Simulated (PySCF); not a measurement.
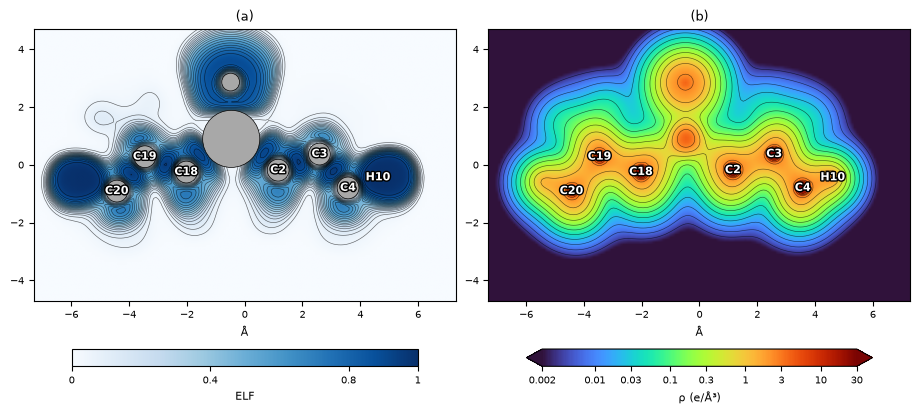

Figure 1: C₁₀H₂₂Cl₂Ti. (a) ELF; (b) electron density on the plane of atoms C2, C3 and C4. Grey discs cover the atomic cores in the ELF map.

Geometry: PBE0-D3(BJ)/def2-SVP.

Theory: wB97X-D/def2-SVPD, SCF density, gas phase (PySCF).

```yaml
atoms:
  - { symbol: Ti, position_ang: [-0.3185, 0.6443, -0.2243] }
  - { symbol: C, position_ang: [-0.4240, -0.1409, 1.6430] }
  - { symbol: C, position_ang: [-1.6906, -0.1005, 2.5072] }
  - { symbol: C, position_ang: [-1.2980, -0.3344, 3.9717] }
  - { symbol: C, position_ang: [-2.3770, 1.2634, 2.3807] }
  - { symbol: C, position_ang: [-2.6526, -1.2032, 2.0612] }
  - { symbol: H, position_ang: [-0.0279, -1.1696, 1.5371] }
  - { symbol: H, position_ang: [0.3863, 0.4797, 2.0853] }
  - { symbol: H, position_ang: [-0.7858, -1.3016, 4.0953] }
  - { symbol: H, position_ang: [-2.1888, -0.3374, 4.6208] }
  - { symbol: H, position_ang: [-0.6204, 0.4558, 4.3318] }
  - { symbol: H, position_ang: [-1.6938, 2.0849, 2.6461] }
  - { symbol: H, position_ang: [-2.7318, 1.4399, 1.3518] }
  - { symbol: H, position_ang: [-3.2535, 1.3202, 3.0455] }
  - { symbol: H, position_ang: [-2.9446, -1.0759, 1.0082] }
  - { symbol: H, position_ang: [-2.1903, -2.1977, 2.1678] }
  - { symbol: H, position_ang: [-3.5674, -1.1906, 2.6742] }
  - { symbol: C, position_ang: [1.4252, -0.1075, -0.9411] }
  - { symbol: C, position_ang: [1.7971, -0.0682, -2.4285] }
  - { symbol: C, position_ang: [3.3142, -0.2482, -2.5661] }
  - { symbol: C, position_ang: [1.0869, -1.2044, -3.1669] }
  - { symbol: C, position_ang: [1.3924, 1.2775, -3.0393] }
  - { symbol: H, position_ang: [2.0986, 0.5411, -0.3388] }
  - { symbol: H, position_ang: [1.4934, -1.1302, -0.5227] }
  - { symbol: H, position_ang: [3.8578, 0.5682, -2.0646] }
  - { symbol: H, position_ang: [3.6127, -0.2511, -3.6272] }
  - { symbol: H, position_ang: [3.6432, -1.1996, -2.1192] }
  - { symbol: H, position_ang: [1.3843, -2.1849, -2.7616] }
  - { symbol: H, position_ang: [-0.0059, -1.1168, -3.0784] }
  - { symbol: H, position_ang: [1.3450, -1.1917, -4.2375] }
  - { symbol: H, position_ang: [0.2982, 1.4128, -3.0222] }
  - { symbol: H, position_ang: [1.8453, 2.1202, -2.4944] }
  - { symbol: H, position_ang: [1.7140, 1.3397, -4.0910] }
  - { symbol: Cl, position_ang: [-0.0446, 2.8176, 0.0041] }
  - { symbol: Cl, position_ang: [-2.0242, -0.0079, -1.4587] }
```

**What do the fields say about this system?**

Atoms in the plane: C and H. C–C (1.53 Å): ρ is about 1.6 e/Å³ halfway; the ELF peaks at about 0.95 between the atoms: a shared electron pair. C–H (1.10 Å): ρ at the midpoint is about 1.9 e/Å³; the ELF climbs to about 1 towards the hydrogen, as it does in any bond to H (a covalent bond by its length).

The TDDFT wB97X-D/def2-SVPD run behind this (35 atoms in its input) needed 6.2 min on 2 threads of Intel Xeon Platinum 8375C, with a peak memory of 4.3 GiB. The host was shared with other jobs, which can slow a run.
